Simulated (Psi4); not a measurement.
## Interaction calculation of CH₅BBrNSi (part 1 of 2)

- system: CH₅BBrNSi, SMILES BBr.[H][Si]([H])([H])C#N
- method: B2PLYP/6-31G*, RKS, dispersion D3(BJ) (Psi4 1.11)

The geometry comes from this level: GFN2-xTB.

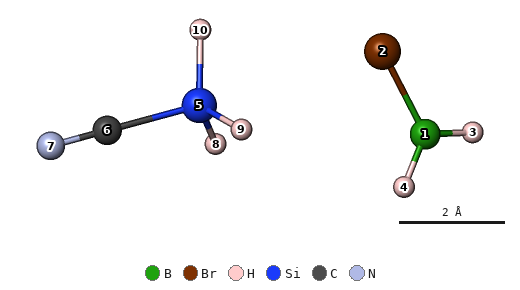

Figure 1. The input geometry (ball-and-stick view, seen at a tilt; atoms are numbered from 1 in the order of the input).

### Input file (ch5bbrnsi.in)
```
memory 1.6 GB

molecule {
  0 1
  B     -2.846940    -1.014700    -0.989740
  Br    -1.961270    -1.600030     0.516520
  H     -3.665790    -1.698680    -1.467290
  H     -2.574860     0.030820    -1.437590
  --
  0 1
  Si     1.297160     0.428980     0.591480
  C      2.959210     1.279240     0.529630
  N      3.976810     1.804290     0.490710
  H      1.056010    -0.022610    -0.780820
  H      0.345620     1.460030     1.003660
  H      1.414040    -0.667340     1.543430
  units angstrom
  symmetry c1
  no_reorient
  no_com
}

set {
  basis        6-31G*
  reference    rks
  freeze_core  true
  df_basis_scf def2-universal-jkfit
}

result, w = energy("b2plyp-d3(bj)", bsse_type='cp', return_wfn=True)
print_variables()
```

Machine: 1 thread of AMD EPYC (Zen 3), 176 GiB of memory available, shared host.

Command:
```bash
psi4 -n 1 ch5bbrnsi.in ch5bbrnsi.out
```

### The program's output
```
Psi4 1.11 release

  //>>>>>>>>>>>>>>>>>>>>>>>>>>>>>>>>>>>//
  //   ManyBody Setup: N-Body Levels 2 //
  //<<<<<<<<<<<<<<<<<<<<<<<<<<<<<<<<<<<//

    Model chemistry "(auto)" (§A):          3
        Number of 1-body computations:      2 (nocp: 0, cp: 2, vmfc_compute: 0)
        Number of 2-body computations:      1 (nocp: 0, cp: 1, vmfc_compute: 0)

    -----------------------------------------------------------------------
                               Psi4 1.11 release

    h
    h
    h

    -----------------------------------------------------------------------

    Memory:     1.5 GiB
    Threads:    1
                ecpint, einsums, f̶o̶r̶t̶e̶, gauxc, gcp, g̶d̶m̶a̶, geometric, g̶p̶u̶_̶d̶f̶c̶c̶,
                i̶n̶t̶e̶g̶r̶a̶t̶o̶r̶x̶x̶, i̶p̶i̶, libefp, m̶d̶i̶, m̶p̶2̶d̶, m̶r̶c̶c̶, ooo,
                o̶p̶e̶n̶f̶e̶r̶m̶i̶o̶n̶p̶s̶i̶4̶, pcmsolver, p̶s̶i̶4̶f̶o̶c̶k̶c̶i̶, p̶s̶i̶x̶a̶s̶,
                p̶y̶e̶i̶n̶s̶u̶m̶s̶, r̶e̶s̶p̶, s̶i̶m̶i̶n̶t̶, s̶n̶s̶m̶p̶2̶,
                v̶2̶r̶d̶m̶_̶c̶a̶s̶s̶c̶f̶

   => Loading Basis Set <=

    Name: 6-31G*
    Role: ORBITAL
    Keyword: BASIS

   => B2PLYP-D3(BJ): Empirical Dispersion <=

        s6 =       0.640000
        s8 =       0.914700
        a1 =       0.306500
        a2 =       5.057000

         ---------------------------------------------------------
                                   SCF
                              RKS Reference
                        1 Threads,   1525 MiB Core
         ---------------------------------------------------------

  ==> Geometry <==

    Molecular point group: c1
    Full point group: C1

    Geometry (in Bohr), charge = 0, multiplicity = 1:

       Center              X                  Y                   Z               Mass
    ------------   -----------------  -----------------  -----------------  -----------------
      Gh(B)          -5.379936895611    -1.917505099502    -1.870337535411    11.009305360000
      Gh(BR)         -3.706263158077    -3.023618492516     0.976081338322    78.918337600000
      Gh(H)          -6.927339133442    -3.210039974793    -2.772776246623     1.007825032230
      Gh(H)          -4.865780211396     0.058241359187    -2.716651380697     1.007825032230
         SI           2.451277140899     0.810654713299     1.117735208686    27.976926534650
         C            5.592096447716     2.417413248731     1.000855647826    12.000000000000
         N            7.515081752982     3.409613950902     0.927307507023    14.003074004430
         H            1.995569685745    -0.042726707697    -1.475535953280     1.007825032230
         H            0.653127143481     2.759056834952     1.896642523077     1.007825032230
         H            2.672148330442    -1.261089832563     2.916659993815     1.007825032230

  Running in c1 symmetry.

  Rotational constants: A =      0.20064  B =      0.01597  C =      0.01489 [cm^-1]
  Rotational constants: A =   6014.99735  B =    478.74226  C =    446.47186 [MHz]
  Nuclear repulsion =   82.850295007300176

  Charge       = 0
  Multiplicity = 1
  Electrons    = 30
  Nalpha       = 15
  Nbeta        = 15

  ==> Algorithm <==

  SCF Algorithm Type is DF.
  DIIS enabled.
  MOM disabled.
  Fractional occupation disabled.
  Guess Type is SAD.
  Energy threshold   = 1.00e-06
  Density threshold  = 1.00e-06
  Integral threshold = 1.00e-12

  ==> Primary Basis <==

  Basis Set: 6-31G*
    Blend: 6-31G*
    Number of shells: 48
    Number of basis functions: 109
    Number of Cartesian functions: 109
    Spherical Harmonics?: false
    Max angular momentum: 2

  ==> DFT Potential <==

   => LibXC <=

    Version 7.1.2

   => Composite Functional: B2PLYP-D3BJ2B <=

    B2PLYP Double Hybrid Exchange-Correlation Functional

    Deriv               =              1
    GGA                 =           TRUE
    Meta                =          FALSE

    Exchange Hybrid     =           TRUE
    MP2 Hybrid          =           TRUE

   => Exchange Functionals <=

    0.4700     XC_GGA_X_B88

   => Exact (HF) Exchange <=

    0.5300               HF

   => Correlation Functionals <=

    0.7300     XC_GGA_C_LYP

   => MP2 Correlation <=

    0.2700       MP2

   => LibXC Density Thresholds  <==

    XC_GGA_C_LYP:  1.00E-14
    XC_GGA_X_B88:  1.00E-15

   => Molecular Quadrature <=

    Radial Scheme          =       TREUTLER
    Pruning Scheme         =           NONE
    Nuclear Scheme         =       TREUTLER

    Blocking Scheme        =         OCTREE
    BS radius alpha        =              1
    Pruning alpha          =              1
    Radial Points          =             75
    Spherical Points       =            302
    Total Points           =         215756
    Total Blocks           =           1641
    Max Points             =            256
    Max Functions          =             89
    Weights Tolerance      =       1.00E-15

   => Loading Basis Set <=

    Name: DEF2-UNIVERSAL-JKFIT
    Role: JKFIT
    Keyword: DF_BASIS_SCF

  ==> Integral Setup <==

  DFHelper Memory: AOs need 0.075 GiB; user supplied 0.734 GiB.
  SCF_SUBTYPE=INCORE selected. In-core MEM_DF algorithm will be used.
  Using in-core AOs.

  ==> MemDFJK: Density-Fitted J/K Matrices <==

    J tasked:                   Yes
    K tasked:                   Yes
    wK tasked:                   No
    Memory [MiB]:               751
    Algorithm:                 Core
    Schwarz Cutoff:           1E-12
    Mask sparsity (%):      20.0993
    Fitting Condition:        1E-10

   => Auxiliary Basis Set <=

  Basis Set: DEF2-UNIVERSAL-JKFIT
    Blend: DEF2-UNIVERSAL-JKFIT
    Number of shells: 203
    Number of basis functions: 897
    Number of Cartesian functions: 897
    Spherical Harmonics?: false
    Max angular momentum: 5

  Cached 100.0% of DFT collocation blocks in 0.384 [GiB].

  Minimum eigenvalue in the overlap matrix is 7.2215220112E-04.
  Reciprocal condition number of the overlap matrix is 1.2239036627E-04.
    Using symmetric orthogonalization.

  ==> Pre-Iterations <==

  SCF Guess: Superposition of Atomic Densities via on-the-fly atomic UHF (no occupation information).

   -------------------------
    Irrep   Nso     Nmo
   -------------------------
     A        109     109
   -------------------------
    Total     109     109
   -------------------------

  ==> Iterations <==

                           Total Energy        Delta E     RMS |[F,P]|

   @DF-RKS iter SAD:  -382.92920103826850   -3.82929e+02   0.00000e+00
   @DF-RKS iter   1:  -383.69307513970392   -7.63874e-01   3.49278e-03 DIIS/ADIIS
   @DF-RKS iter   2:  -383.66591006995452    2.71651e-02   4.38009e-03 DIIS/ADIIS
   @DF-RKS iter   3:  -383.76577573867684   -9.98657e-02   7.74529e-04 DIIS/ADIIS
   @DF-RKS iter   4:  -383.76935155371075   -3.57582e-03   1.34977e-04 DIIS/ADIIS
   @DF-RKS iter   5:  -383.76945940167258   -1.07848e-04   2.73293e-05 DIIS
   @DF-RKS iter   6:  -383.76946509984930   -5.69818e-06   4.66165e-06 DIIS
   @DF-RKS iter   7:  -383.76946525286900   -1.53020e-07   3.45755e-07 DIIS
  Energy and wave function converged.

  ==> Post-Iterations <==

   Electrons on quadrature grid:
      Ntotal   =   30.0000090253 ; deviation = 9.025e-06

    Orbital Energies [Eh]
    ---------------------

    Doubly Occupied:

       1A    -67.279032     2A    -14.862111     3A    -10.649326
       4A     -5.676927     5A     -3.931647     6A     -3.930179
       7A     -3.930150     8A     -1.038275     9A     -0.696336
      10A     -0.528498    11A     -0.458688    12A     -0.456035
      13A     -0.434859    14A     -0.395363    15A     -0.394455

    Virtual:

      16A      0.042171    17A      0.052104    18A      0.052583
      19A      0.109215    20A      0.148840    21A      0.152770
      22A      0.155914    23A      0.182899    24A      0.217896
      25A      0.223416    26A      0.244118    27A      0.274655
      28A      0.282299    29A      0.322569    30A      0.333388
      31A      0.347669    32A      0.385610    33A      0.466366
      34A      0.480738    35A      0.534396    36A      0.597622
      37A      0.608283    38A      0.611109    39A      0.689110
      40A      0.702374    41A      0.704415    42A      0.766372
      43A      0.769138    44A      0.771317    45A      0.794198
      46A      0.947210    47A      0.948026    48A      0.993466
      49A      1.133069    50A      1.163524    51A      1.234516
      52A      1.236317    53A      1.282560    54A      1.287425
      55A      1.292871    56A      1.334699    57A      1.462249
      58A      1.473744    59A      1.498408    60A      1.572879
      61A      1.594029    62A      1.615385    63A      1.633710
      64A      1.633934    65A      1.701211    66A      1.729571
      67A      1.729811    68A      1.949388    69A      1.969407
      70A      2.071439    71A      2.097313    72A      2.101364
      73A      2.101552    74A      2.275832    75A      2.300828
      76A      2.322914    77A      2.655294    78A      2.718426
      79A      2.748274    80A      2.748766    81A      3.019737
      82A      3.117474    83A      3.226811    84A      3.233416
      85A      3.378744    86A      4.077788    87A      4.329444
      88A      4.837490    89A      6.764753    90A      6.781701
      91A      6.832646    92A      6.871550    93A      7.001305
      94A     11.167688    95A     11.212914    96A     11.314410
      97A     11.446197    98A     16.695978    99A     37.814301
     100A     37.820949   101A     37.870634   102A     37.901106
     103A     38.014923   104A     43.010311   105A    134.793368
     106A    134.829024   107A    135.099425   108A    136.300912
     109A    939.278015

    Final Occupation by Irrep:
              A
    DOCC [    15 ]
    NA   [    15 ]
    NB   [    15 ]

  @DF-RKS Final Energy:  -383.76946525286900

   => Energetics <=

    Nuclear Repulsion Energy =             82.8502950073001756
    One-Electron Energy =                -692.1651607050893062
    Two-Electron Energy =                 241.9338155068369645
    DFT Exchange-Correlation Energy =     -16.3852781675858878
    Empirical Dispersion Energy =          -0.0031368943308756
    VV10 Nonlocal Energy =                  0.0000000000000000
    Total Energy =                       -383.7694652528689971

Computation Completed

Properties will be evaluated at   0.000000,   0.000000,   0.000000 [a0]

Properties computed using the SCF density matrix

 Multipole Moments:

 ------------------------------------------------------------------------------------
     Multipole            Electronic (a.u.)      Nuclear  (a.u.)        Total (a.u.)
 ------------------------------------------------------------------------------------

 L = 1.  Multiply by 2.5417464519 to convert [e a0] to [Debye]
 Dipole X            :       -127.0927664          125.7968761           -1.2958903
 Dipole Y            :        -51.8566840           51.1761834           -0.6805006
 Dipole Z            :        -31.4093154           31.4823459            0.0730305
 Magnitude           :                                                    1.4655191

 ------------------------------------------------------------------------------------

	total time  =          6 seconds =       0.10 minutes

   => Loading Basis Set <=

    Name: (6-31G* AUX)
    Role: RIFIT
    Keyword: DF_BASIS_MP2

	 --------------------------------------------------------
	                          DF-MP2
	      2nd-Order Density-Fitted Moller-Plesset Theory
	              RMP2 Wavefunction,   1 Threads

	 --------------------------------------------------------

   => Auxiliary Basis Set <=

  Basis Set: (6-31G* AUX)
    Blend: CC-PVDZ-RI
    Number of shells: 138
    Number of basis functions: 428
    Number of Cartesian functions: 508
    Spherical Harmonics?: true
    Max angular momentum: 4

	 --------------------------------------------------------
	                 NBF =   109, NAUX =   428
	 --------------------------------------------------------
	   CLASS    FOCC     OCC    AOCC    AVIR     VIR    FVIR
	   PAIRS       7      15       8      94      94       0
	 --------------------------------------------------------

	-----------------------------------------------------------
	 ==================> DF-MP2 Energies <====================
	-----------------------------------------------------------
	 Reference Energy          =    -383.7694652528689971 [Eh]
	 Singles Energy            =      -0.0000000000000000 [Eh]
	 Same-Spin Energy          =      -0.1089086466732610 [Eh]
	 Opposite-Spin Energy      =      -0.3403662949673916 [Eh]
	 Correlation Energy        =      -0.4492749416406525 [Eh]
	 Total Energy              =    -384.2187401945096781 [Eh]
	-----------------------------------------------------------
	 ================> DF-SCS-MP2 Energies <==================
	-----------------------------------------------------------
	 SCS Same-Spin Scale       =       0.3333333333333333 [-]
	 SCS Opposite-Spin Scale   =       1.2000000000000000 [-]
	 SCS Same-Spin Energy      =      -0.0363028822244203 [Eh]
	 SCS Opposite-Spin Energy  =      -0.4084395539608699 [Eh]
	 SCS Correlation Energy    =      -0.4447424361852902 [Eh]
	 SCS Total Energy          =    -384.2142076890542626 [Eh]
	-----------------------------------------------------------

    B2PLYP-D3(BJ) Energy Summary
    ----------------------------
    DFT Reference Energy                  =  -383.7694652528689971
    Scaled MP2 Correlation                =    -0.1213042342429762
    @Final double-hybrid DFT total energy =  -383.8907694871119816

	total time  =          0 seconds =       0.00 minutes

    Psi4 run time: 0:00:06.42

    -----------------------------------------------------------------------
                               Psi4 1.11 release

    h
    h
    h

    -----------------------------------------------------------------------
```

Timing: the Psi4 run behind this (10 atoms in its input) took 22 s on one thread of AMD EPYC 7R43 (Zen 3). The machine was shared with other jobs, which can slow a run.
